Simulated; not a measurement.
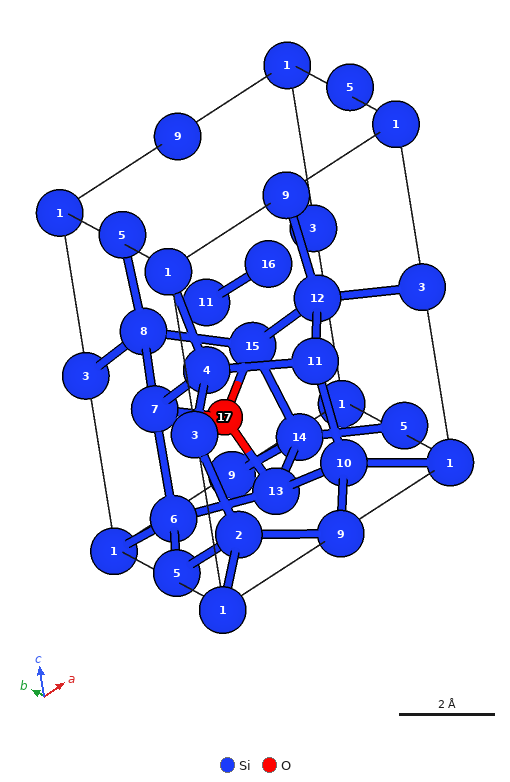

The starting structure (ball-and-stick view of the cell of the calculation, seen slightly off an axis; atoms are numbered from 1 in the order of the input). An atom can appear more than once, as a periodic image.

**Molecular dynamics of Si$_{16}$O (part 1 of 4)**

System: Si$_{16}$O (defect cell, 17 atoms in the cell).
Method: DFT PBEsol, scalar-relativistic, plane waves, PAW, PAW set soft_1, spin-polarised.

It belongs to a series of runs on one base structure; here: dynamics from the start. Figures and captions count atoms from 1; the log counts them from 0 in places.

### The input
```yaml
crystal:
  lattice:
    - [0.0, 5.43, 5.43]
    - [5.43, 0.0, 5.43]
    - [5.43, 5.43, 0.0]
  atoms:
    - { symbol: Si, position: [-0.00640436, 0.00016188, -0.00631388] }
    - { symbol: Si, position: [0.1387983, 0.08303431, 0.13888064] }
    - { symbol: Si, position: [-0.00648432, 0.00042233, 0.51216] }
    - { symbol: Si, position: [0.13329075, 0.12630027, 0.62008371] }
    - { symbol: Si, position: [0.0145225, 0.45592278, 0.01456867] }
    - { symbol: Si, position: [0.10531866, 0.62986252, 0.10536119] }
    - { symbol: Si, position: [0.04755781, 0.49678105, 0.47774466] }
    - { symbol: Si, position: [0.10536392, 0.63008774, 0.65910909] }
    - { symbol: Si, position: [0.51208154, 0.00045971, -0.00641879] }
    - { symbol: Si, position: [0.61999808, 0.12632402, 0.13337688] }
    - { symbol: Si, position: [0.50918959, -0.02806033, 0.50928123] }
    - { symbol: Si, position: [0.6199257, 0.12641981, 0.61998658] }
    - { symbol: Si, position: [0.47770298, 0.49681241, 0.04760167] }
    - { symbol: Si, position: [0.6590733, 0.6301256, 0.10539045] }
    - { symbol: Si, position: [0.47771757, 0.49693861, 0.47773322] }
    - { symbol: Si, position: [0.63361475, 0.59916184, 0.63365463] }
    - { symbol: O, position: [0.32808234, 0.51544756, 0.32813366] }
magnetization:
  spin_polarized: true
basis:
  ecutwfc: 420.0
kpoints:
  mp_grid: { grid: [2, 2, 2] }
hamiltonian:
  xc: pbesol
  pseudopotentials: { kind: paw, paw: { folder: soft_1 } }
scf:
  occupations: { method: fermi_dirac, width: 0.05 }
  lower_state_search: "off"
md:
  timestep: 1
  n_steps: 140
  ensemble: nvt_langevin
  temperature: 1200.0
  initial_velocities: maxwell_boltzmann
  seed: 751377
  friction: 0.02
```

Launched with:
```bash
dft run input.yaml --threads 1 --pin off --max-ram 3072MiB --backend cpu --events-out ev --progress --plain --runs-dir out
```

### What the program printed
```
Warning: md: disabling space-group detection — thermal motion breaks the input geometry's symmetry, so no spatial operation reduces the k-mesh or symmetrises the density; time reversal is kept, so that k and −k are solved as one point where they differ and the mesh holds both, and exact exchange and, on two spinor components, a DFT+U term hold to it where the run has them: on two components no moment then forms, and a state that bears one, which a typed moment (crystal.atoms[].spin; refused beside efield: under a hybrid functional) reaches, can lie lower, under hf by electronvolts; crystal.symmetry.detect: false (a key that needs symmetry detection or time reversal refuses this as the deck is read) with time_reversal: false beside it drops time reversal too
Warning: [file] the record states the generating functional pbe (its physics header spells it `PBE`), which answers neither for hamiltonian.xc's functional nor for the pbesol family's — results may be inconsistent (PPs are generated against a specific XC)
Warning: [file] the record states the generating functional pbe (its physics header spells it `PBE`), which answers neither for hamiltonian.xc's functional nor for the pbesol family's — results may be inconsistent (PPs are generated against a specific XC)
Engine: dft, aarch64-unknown-linux-gnu
Pseudopotentials: kind: paw
Pseudopotential: Si, paw, valence charge 4, recommended cutoff 420 eV (normal), [file]
Pseudopotential: O, paw, valence charge 6, recommended cutoff 420 eV (normal), [file]
Functional definition: PBEsol
  exchange = pbesol_x
  correlation = pbesol_c
Crystal: 17 atoms, lattice volume = 320.206 Å³
Basis set: ecut = 420 eV, 6231 PW (Γ), exchange–correlation on 108×108×108 points (8 copies of the dense FFT grid, shifted against one another)
Bands: 52, of which v1, the nominal top of the filled ones, is band 35 counted from 1 (34 counted from 0)
Symmetry: 1 space group operations
k-points: 8
Non-local potential: Si, projectors of the file, l = 0: 2, l = 1: 2, l = 2: 1
Non-local potential: O, projectors of the file, l = 0: 2, l = 1: 2, l = 2: 1
PAW form: soft (Blöchl's): semilocal exchange-correlation on the pseudo side does not see the compensation charge
PAW frozen core: Si, regenerated for the run's functional, and the local potential with it (the file was generated under x = pbe(κ = 0.804, μ = 0.2195149727645171), c = pbe(β = 0.06672455060314922))
PAW frozen core: O, regenerated for the run's functional, and the local potential with it (the file was generated under x = pbe(κ = 0.804, μ = 0.2195149727645171), c = pbe(β = 0.06672455060314922))
PAW one-centre angular grid: Si, 110 points (default); XC on 64 Gauss nodes
PAW one-centre angular grid: O, 110 points (default); XC on 64 Gauss nodes
Initial density: superposition of atomic densities (chi_scale 0.1, normalization cell, long waves kept (reshape's long-wave potential 0.48 eV rms))
Initial wavefunctions: pseudopotential atomic-orbital guess
Functional: x = pbesol(κ = 0.804, μ = 0.12345679012345678), c = pbesol(β = 0.046)
SCF iter   1: F=—  HF=-10508.591908 eV  |F-HF|=—  |Δ(HF+E_count)|=         —  Δρ=4.66e-2 (↑4.66e-2 ↓4.66e-2)  dr2=4.77e1  dr2_m=0.00e0  M=0.000 μB ∫|m|=0.000 μB  β_m=0.30  ethr=3.10e-3  ⟨swp⟩=10.2  Hψ=2529  notcnv=0  defer=7
preconditioner: auto → Resta (q_TF=auto, 2.118 Å⁻¹)  ε∞=5.5  [insulator: Δε(μ)=0.222 eV  Ē_g=8.146 eV  σ=0.050 eV  W_gap=0.80  n_scr=58 (ndim 8)  ℏωp=17.4 eV  f_vac=0.000  D(μ)=2.29/eV (n_scr^D=8)  ε∞_Penn≈5.5]
spin=Collinear: Resta preconditioning applied to the charge; magnetization (m = ρ↑ − ρ↓) channel mixes plain (no charge-response kernel on spin).
SCF iter   2: F=—  HF=-10502.757237 eV  |F-HF|=—  |Δ(HF+E_count)|=    5.83e0  Δρ=2.08e-2 (↑2.08e-2 ↓2.08e-2)  dr2=5.41e0  dr2_m=0.00e0  M=0.000 μB ∫|m|=0.000 μB  β_m=0.31  ethr=3.10e-3  ⟨swp⟩=4.8  Hψ=1407  notcnv=0  defer=54
preconditioner: auto → Kerker (q_TF=auto, 2.118 Å⁻¹)  [metal: Δε(μ)=0.096 eV  Ē_g=8.023 eV  σ=0.050 eV  W_gap=0.45  n_scr=58 (ndim 8)  ℏωp=17.1 eV  f_vac=0.000  D(μ)=3.99/eV (n_scr^D=14)]
spin=Collinear: Kerker preconditioning applied to the charge; magnetization (m = ρ↑ − ρ↓) channel mixes plain (no charge-response kernel on spin).
SCF iter   3: F=—  HF=-10502.087450 eV  |F-HF|=—  |Δ(HF+E_count)|=   6.70e-1  Δρ=1.38e-2 (↑1.38e-2 ↓1.38e-2)  dr2=2.98e0  dr2_m=0.00e0  M=0.000 μB ∫|m|=0.000 μB  β_m=0.62  ethr=3.10e-3  ⟨swp⟩=2.0  Hψ=769  notcnv=0  defer=54
SCF iter   4: F=—  HF=-10492.228618 eV  |F-HF|=—  |Δ(HF+E_count)|=    9.86e0  Δρ=1.97e-2 (↑1.64e-2 ↓1.97e-2)  dr2=1.02e0  dr2_m=8.62e-1  M=9.022 μB ∫|m|=9.022 μB  ethr=3.10e-3  ⟨swp⟩=3.0  Hψ=757  notcnv=0  defer=54
Mixer restart at iter 4: flushing history
SCF iter   5: F=—  HF=-10500.050921 eV  |F-HF|=—  |Δ(HF+E_count)|=         —  Δρ=1.56e-2 (↑1.56e-2 ↓1.55e-2)  dr2=1.22e-1  dr2_m=6.91e-1  M=0.711 μB ∫|m|=0.813 μB  β_m=0.62  ethr=1.46e-3  ⟨swp⟩=5.5  Hψ=1592  notcnv=0  defer=73
SCF iter   6: F=—  HF=-10501.044923 eV  |F-HF|=—  |Δ(HF+E_count)|=   9.94e-1  Δρ=7.33e-3 (↑6.02e-3 ↓7.33e-3)  dr2=3.57e-2  dr2_m=1.24e-1  M=0.453 μB ∫|m|=0.534 μB  β_m=0.81  ethr=1.74e-4  ⟨swp⟩=2.9  Hψ=1716  notcnv=0  defer=92
SCF iter   7: F=—  HF=-10501.285801 eV  |F-HF|=—  |Δ(HF+E_count)|=   2.41e-1  Δρ=3.57e-3 (↑3.57e-3 ↓2.76e-3)  dr2=1.03e-1  dr2_m=3.35e-3  M=0.131 μB ∫|m|=0.190 μB  β_m=0.65  ethr=5.11e-5  ⟨swp⟩=3.0  Hψ=1567  notcnv=0  defer=95
SCF iter   8: F=—  HF=-10501.272573 eV  |F-HF|=—  |Δ(HF+E_count)|=   1.32e-2  Δρ=9.31e-4 (↑5.81e-4 ↓9.31e-4)  dr2=3.82e-3  dr2_m=1.30e-3  M=0.065 μB ∫|m|=0.118 μB  β_m=0.83  ethr=5.11e-5  ⟨swp⟩=2.4  Hψ=1557  notcnv=0  defer=97
Mixer restart at iter 8: flushing history
SCF iter   9: F=—  HF=-10501.276137 eV  |F-HF|=—  |Δ(HF+E_count)|=         —  Δρ=1.46e-4 (↑1.46e-4 ↓1.46e-4)  dr2=4.26e-4  dr2_m=0.00e0  M=0.000 μB ∫|m|=0.000 μB  β_m=0.83  ethr=5.46e-6  ⟨swp⟩=4.9  Hψ=1017  notcnv=0  defer=37
SCF iter  10: F=—  HF=-10501.276205 eV  |F-HF|=—  |Δ(HF+E_count)|=   6.85e-5  Δρ=1.17e-4 (↑1.17e-4 ↓1.17e-4)  dr2=2.06e-4  dr2_m=0.00e0  M=0.000 μB ∫|m|=0.000 μB  β_m=0.89  ethr=6.09e-7  ⟨swp⟩=2.0  Hψ=736  notcnv=0  defer=41
SCF iter  11: F=—  HF=-10501.276232 eV  |F-HF|=—  |Δ(HF+E_count)|=   2.70e-5  Δρ=1.19e-4 (↑1.19e-4 ↓1.19e-4)  dr2=1.74e-4  dr2_m=0.00e0  M=0.000 μB ∫|m|=0.000 μB  β_m=0.75  ethr=2.94e-7  ⟨swp⟩=2.0  Hψ=639  notcnv=0  defer=41
SCF iter  12: F=—  HF=-10501.276211 eV  |F-HF|=—  |Δ(HF+E_count)|=   2.17e-5  Δρ=6.42e-6 (↑6.42e-6 ↓6.42e-6)  dr2=1.54e-6  dr2_m=0.00e0  M=0.000 μB ∫|m|=0.000 μB  β_m=0.86  ethr=2.49e-7  ⟨swp⟩=2.0  Hψ=630  notcnv=0  defer=41
SCF iter  13: F=—  HF=-10501.276166 eV  |F-HF|=—  |Δ(HF+E_count)|=   4.44e-5  Δρ=2.32e-6 (↑2.32e-6 ↓2.32e-6)  dr2=1.83e-7  dr2_m=0.00e0  M=0.000 μB ∫|m|=0.000 μB  β_m=0.93  ethr=2.21e-9  ⟨swp⟩=2.5  Hψ=642  notcnv=0  defer=41
SCF iter  14: F=-10501.276166 eV  HF=-10501.276166 eV  |F-HF|=4.56e-9  |Δ(HF+E_count)|=   1.35e-8  Δρ=4.81e-7 (↑4.81e-7 ↓4.81e-7)  dr2=9.87e-9  dr2_m=0.00e0  M=0.000 μB ∫|m|=0.000 μB  ethr=1.43e-10  ⟨swp⟩=4.0  Hψ=1190  notcnv=0
SCF 1 converged in 14 iterations: F = -10501.276166 eV  dr2 = 9.87e-9
  greatest PAW one-centre occupation: 0.875 electrons in one spin orbital (limit 2), on the O atom at site 16 (counted from 0), in its partial waves of l = 0
md step     0: t =     0.00 fs  T =  1129.4 K  F+E_penalty+E_count = -10501.27616610 eV  E_kin = 2.481792 eV  (14 SCF iters)
Initial density: handed on by an earlier stage of this run
Initial wavefunctions: those handed on with the density
iter 1 solved again at ethr=9.42e-6 eV; its pass at ethr=3.10e-3 eV (dr2=6.59e-3 eV) is discarded
SCF iter   1: F=—  HF=-10501.271147 eV  |F-HF|=—  |Δ(HF+E_count)|=         —  Δρ=6.75e-4 (↑6.75e-4 ↓6.75e-4)  dr2=7.51e-3  dr2_m=0.00e0  M=0.000 μB ∫|m|=0.000 μB  β_m=0.30  ethr=9.42e-6  ⟨swp⟩=5.6  Hψ=1941  notcnv=0  defer=2
preconditioner: auto → Resta (q_TF=auto, 2.118 Å⁻¹)  ε∞=5.7  [insulator: Δε(μ)=0.133 eV  Ē_g=7.935 eV  σ=0.050 eV  W_gap=0.58  n_scr=58 (ndim 8)  ℏωp=17.1 eV  f_vac=0.000  D(μ)=2.80/eV (n_scr^D=14)  ε∞_Penn≈5.7]
spin=Collinear: Resta preconditioning applied to the charge; magnetization (m = ρ↑ − ρ↓) channel mixes plain (no charge-response kernel on spin).
SCF iter   2: F=—  HF=-10501.269942 eV  |F-HF|=—  |Δ(HF+E_count)|=   1.20e-3  Δρ=4.47e-4 (↑4.47e-4 ↓4.47e-4)  dr2=2.81e-3  dr2_m=0.00e0  M=0.000 μB ∫|m|=0.000 μB  β_m=0.54  ethr=9.42e-6  ⟨swp⟩=1.0  Hψ=424  notcnv=0  defer=1
SCF iter   3: F=—  HF=-10501.269201 eV  |F-HF|=—  |Δ(HF+E_count)|=   7.41e-4  Δρ=1.23e-4 (↑1.23e-4 ↓1.23e-4)  dr2=1.70e-4  dr2_m=0.00e0  M=0.000 μB ∫|m|=0.000 μB  β_m=0.52  ethr=4.01e-6  ⟨swp⟩=2.2  Hψ=617  notcnv=0  defer=1
SCF iter   4: F=—  HF=-10501.269161 eV  |F-HF|=—  |Δ(HF+E_count)|=   4.00e-5  Δρ=4.77e-5 (↑4.77e-5 ↓4.77e-5)  dr2=2.19e-5  dr2_m=0.00e0  M=0.000 μB ∫|m|=0.000 μB  β_m=0.57  ethr=2.43e-7  ⟨swp⟩=2.0  Hψ=687  notcnv=0  defer=1
SCF iter   5: F=—  HF=-10501.269137 eV  |F-HF|=—  |Δ(HF+E_count)|=   2.42e-5  Δρ=1.19e-5 (↑1.19e-5 ↓1.19e-5)  dr2=1.91e-6  dr2_m=0.00e0  M=0.000 μB ∫|m|=0.000 μB  β_m=0.71  ethr=3.13e-8  ⟨swp⟩=2.1  Hψ=596  notcnv=0  defer=1
SCF iter   6: F=-10501.269137 eV  HF=-10501.269137 eV  |F-HF|=4.38e-9  |Δ(HF+E_count)|=   6.14e-8  Δρ=2.22e-6 (↑2.22e-6 ↓2.22e-6)  dr2=9.85e-8  dr2_m=0.00e0  M=0.000 μB ∫|m|=0.000 μB  ethr=1.43e-10  ⟨swp⟩=3.1  Hψ=1593  notcnv=0
[...]
md step     1: t =     1.00 fs  T =  1057.8 K  F+E_penalty+E_count = -10501.26913712 eV  E_kin = 2.324362 eV  (6 SCF iters)
[... from here on the SCF iterations and repeated set-up lines of each step are left out, up to the last step ...]
md step     2: t =     2.00 fs  T =  1080.1 K  F+E_penalty+E_count = -10501.24875898 eV  E_kin = 2.373467 eV  (7 SCF iters)
md step     3: t =     3.00 fs  T =  1131.9 K  F+E_penalty+E_count = -10501.21490322 eV  E_kin = 2.487361 eV  (7 SCF iters)
md step     4: t =     4.00 fs  T =  1218.8 K  F+E_penalty+E_count = -10501.16746669 eV  E_kin = 2.678244 eV  (7 SCF iters)
md step     5: t =     5.00 fs  T =  1313.2 K  F+E_penalty+E_count = -10501.10381423 eV  E_kin = 2.885757 eV  (7 SCF iters)
md step     6: t =     6.00 fs  T =  1421.8 K  F+E_penalty+E_count = -10501.02260260 eV  E_kin = 3.124297 eV  (7 SCF iters)
md step     7: t =     7.00 fs  T =  1392.2 K  F+E_penalty+E_count = -10500.92523530 eV  E_kin = 3.059202 eV  (7 SCF iters)
md step     8: t =     8.00 fs  T =  1276.4 K  F+E_penalty+E_count = -10500.81378444 eV  E_kin = 2.804852 eV  (7 SCF iters)
md step     9: t =     9.00 fs  T =  1143.1 K  F+E_penalty+E_count = -10500.69074609 eV  E_kin = 2.511812 eV  (7 SCF iters)
md step    10: t =    10.00 fs  T =  1079.6 K  F+E_penalty+E_count = -10500.55853738 eV  E_kin = 2.372358 eV  (7 SCF iters)
md step    11: t =    11.00 fs  T =  1071.4 K  F+E_penalty+E_count = -10500.42175483 eV  E_kin = 2.354350 eV  (7 SCF iters)
md step    12: t =    12.00 fs  T =   981.8 K  F+E_penalty+E_count = -10500.28549975 eV  E_kin = 2.157432 eV  (7 SCF iters)
md step    13: t =    13.00 fs  T =   828.3 K  F+E_penalty+E_count = -10500.15313297 eV  E_kin = 1.820128 eV  (7 SCF iters)
md step    14: t =    14.00 fs  T =   807.2 K  F+E_penalty+E_count = -10500.02539841 eV  E_kin = 1.773752 eV  (7 SCF iters)
md step    15: t =    15.00 fs  T =   738.8 K  F+E_penalty+E_count = -10499.89991290 eV  E_kin = 1.623485 eV  (7 SCF iters)
md step    16: t =    16.00 fs  T =   695.6 K  F+E_penalty+E_count = -10499.78750847 eV  E_kin = 1.528464 eV  (7 SCF iters)
md step    17: t =    17.00 fs  T =   695.7 K  F+E_penalty+E_count = -10499.69380460 eV  E_kin = 1.528692 eV  (7 SCF iters)
md step    18: t =    18.00 fs  T =   672.2 K  F+E_penalty+E_count = -10499.61727794 eV  E_kin = 1.477121 eV  (7 SCF iters)
md step    19: t =    19.00 fs  T =   661.5 K  F+E_penalty+E_count = -10499.55761684 eV  E_kin = 1.453533 eV  (7 SCF iters)
md step    20: t =    20.00 fs  T =   803.2 K  F+E_penalty+E_count = -10499.51205327 eV  E_kin = 1.765015 eV  (7 SCF iters)
md step    21: t =    21.00 fs  T =   846.8 K  F+E_penalty+E_count = -10499.48472349 eV  E_kin = 1.860786 eV  (7 SCF iters)
md step    22: t =    22.00 fs  T =   905.7 K  F+E_penalty+E_count = -10499.47094515 eV  E_kin = 1.990261 eV  (7 SCF iters)
md step    23: t =    23.00 fs  T =   872.2 K  F+E_penalty+E_count = -10499.46373645 eV  E_kin = 1.916540 eV  (7 SCF iters)
md step    24: t =    24.00 fs  T =   864.0 K  F+E_penalty+E_count = -10499.46490266 eV  E_kin = 1.898619 eV  (6 SCF iters)
md step    25: t =    25.00 fs  T =   850.9 K  F+E_penalty+E_count = -10499.46670274 eV  E_kin = 1.869805 eV  (6 SCF iters)
md step    26: t =    26.00 fs  T =   873.3 K  F+E_penalty+E_count = -10499.46951277 eV  E_kin = 1.918968 eV  (6 SCF iters)
md step    27: t =    27.00 fs  T =   907.8 K  F+E_penalty+E_count = -10499.47150227 eV  E_kin = 1.994817 eV  (6 SCF iters)
md step    28: t =    28.00 fs  T =   969.8 K  F+E_penalty+E_count = -10499.47150015 eV  E_kin = 2.130975 eV  (6 SCF iters)
md step    29: t =    29.00 fs  T =   911.4 K  F+E_penalty+E_count = -10499.47234122 eV  E_kin = 2.002710 eV  (6 SCF iters)
```

A run of the PBEsol dynamics calculation behind this (17 atoms in its input) needed 13 min (wall time) on one thread of Arm Neoverse V2, with a peak memory of 0.63 GiB. The host was shared, and the program was a development build.
